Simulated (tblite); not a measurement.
# Run report: C₆H₁₆BFSi, frequency calculation

The run: frequency calculation of C₆H₁₆BFSi. Method and program: GFN2-xTB harmonic vibrations, gas phase (tblite 0.8.0).

It belongs to a series of runs on one base structure; here: H on C replaced by C2H5.

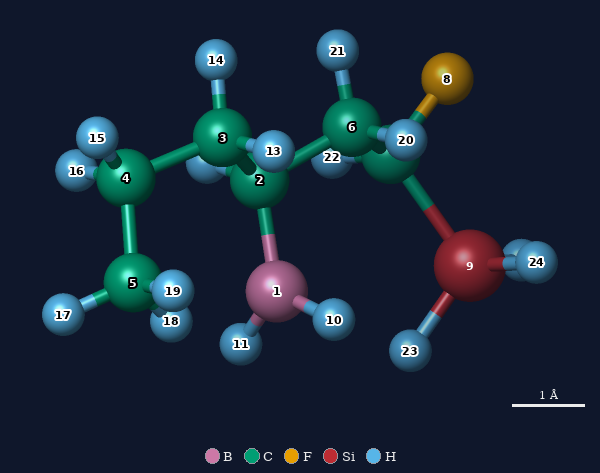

*The structure as given in the input (ball-and-stick view, seen at a tilt; atoms are numbered from 1 in the order of the input).*

**The input**
```
{"job": {"kind": "ir", "xc": "GFN2-xTB", "basis": "xTB"}, "charge": 0, "multiplicity": 1}
B     -0.035178    -0.115140     1.196730
C     -0.144036    -0.326571    -0.371535
C     -1.410999     0.335892    -0.953418
C     -2.691259    -0.273847    -0.390060
C     -2.867284     0.055495     1.082777
C      1.071741     0.270947    -1.102277
C      2.387742    -0.408095    -0.738086
F      3.280337    -0.198282    -1.798029
Si     3.284360     0.224491     0.838165
H      0.070407     0.972626     1.616466
H      0.083598    -1.029028     1.920293
H     -0.189770    -1.388440    -0.641406
H     -1.394708     1.405772    -0.734988
H     -1.407904     0.218087    -2.040869
H     -3.548941     0.104950    -0.951197
H     -2.661190    -1.357579    -0.523657
H     -3.686798    -0.510108     1.521044
H     -1.946032    -0.193899     1.619283
H     -3.059121     1.117529     1.220394
H      1.139506     1.341954    -0.899070
H      0.929727     0.150038    -2.181965
H      2.244644    -1.495830    -0.717464
H      2.627138    -0.317007     2.023702
H      3.247601     1.686388     0.823567
H      4.665484    -0.246200     0.748121
```

The first line tells a small driver script what to run in tblite; the rest is the geometry in Å.

Run on 1 CPU thread, shared host.

Launch command:
```bash
OMP_NUM_THREADS=1 python <driver script> task.json out
```

**Output**
```
mode    cm-1     km/mol
  1      36.7      0.94
  2      55.7      1.41
  3      93.8      0.90
  4     113.8      2.75
  5     124.1     11.92
  6     150.2      2.81
  7     192.9      3.27
  8     221.1     16.37
  9     267.2     11.43
 10     283.9      3.37
 11     299.3      3.04
 12     351.3      8.05
 13     393.2      1.22
 14     414.3      6.74
 15     498.7      3.26
 16     510.0     21.88
 17     550.9     87.67
 18     562.1     29.79
 19     687.1     20.41
 20     759.0    219.48
 21     777.0    189.87
 22     780.2    226.49
 23     781.5    175.90
 24     826.6      1.47
 25     838.9     67.91
 26     851.5    105.71
 27     899.2      7.46
 28     942.2      5.07
 29     969.5     45.04
 30     989.0     17.18
 31    1026.4     32.64
 32    1056.0     15.17
 33    1069.3      6.68
 34    1108.1      6.48
 35    1121.7      6.09
 36    1130.4      0.12
 37    1150.4      1.02
 38    1189.8     64.40
 39    1216.0      1.88
 40    1247.0      1.18
 41    1262.5     10.05
 42    1275.6      1.26
 43    1303.6      1.36
 44    1327.9      2.90
 45    1338.2      5.81
 46    1346.7      3.45
 47    1351.3      2.08
 48    1405.4      2.80
 49    1478.0      2.76
 50    1484.0      1.73
 51    1487.3      0.44
 52    1494.5      0.57
 53    1498.8      0.92
 54    2281.4    244.15
 55    2291.3    293.09
 56    2308.1    301.48
 57    2618.4     92.09
 58    2651.2    124.58
 59    2898.2     35.79
 60    2920.2     45.92
 61    2934.1     35.30
 62    2942.1    104.79
 63    2950.1     61.85
 64    2966.0     49.66
 65    2972.9     15.36
 66    2980.1     69.60
 67    2983.3     90.63
 68    3030.2     44.22
 69    3032.8     34.32
```

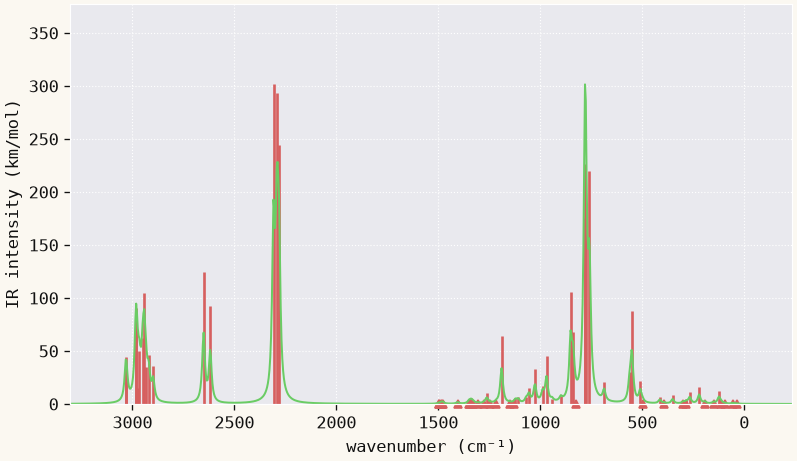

*Harmonic infrared spectrum, unscaled: sticks (degenerate modes added up, dark ones marked on the axis) with a Lorentzian envelope of 16 cm⁻¹ full width, scaled to the tallest stick.*

69 modes from 37 to 3033 cm⁻¹, none imaginary. The strongest line is at 2308 cm⁻¹ (301 km/mol).

**Results in brief**

```tsv
quantity	value
outcome	converged
total energy	−780.6637 eV
zero-point energy	127.7330 kcal/mol
wall time	1 s
peak memory	0.18 GiB
```

Hardware: one thread of Arm Neoverse V2. The machine was shared with other jobs.
